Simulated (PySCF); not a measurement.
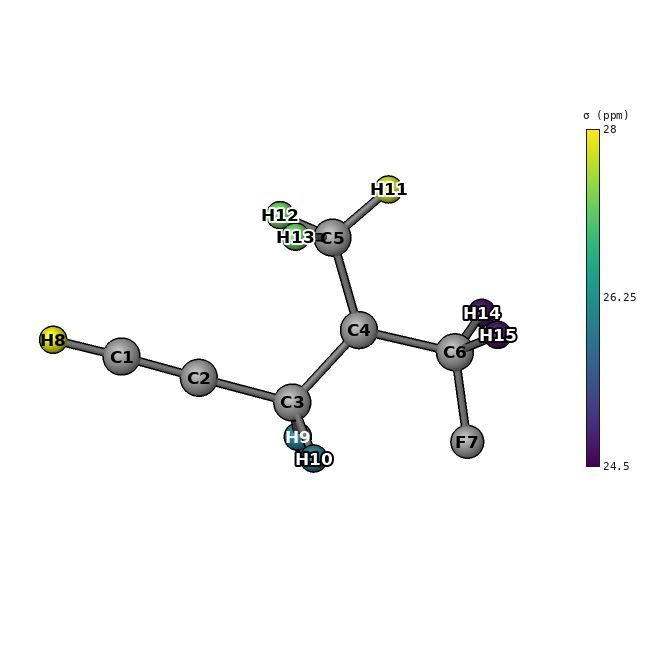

Atoms are coloured by their isotropic NMR shieldings (H only, the others grey). Charge +1, singlet. Geometry: an end point of a reaction path computed with GFN2-xTB. Properties computed with GIAO PBE0/pcSseg-1 NMR shielding, non-relativistic, gas phase (PySCF 2.14.0).

Give the isotropic NMR shieldings of the H atoms atom by atom.

| atom | σ (ppm) |
| --- | --- |
| H8 | 27.84 |
| H9 | 25.97 |
| H10 | 25.93 |
| H11 | 27.70 |
| H12 | 27.20 |
| H13 | 27.19 |
| H14 | 24.73 |
| H15 | 24.74 |

Run time: the PBE0/pcSseg-1 NMR shielding run behind this (15 atoms in its input) needed 19 s of wall time on one thread of Intel Xeon Platinum 8488C, with a peak memory of 0.76 GiB. The host was shared, so the time is rough.
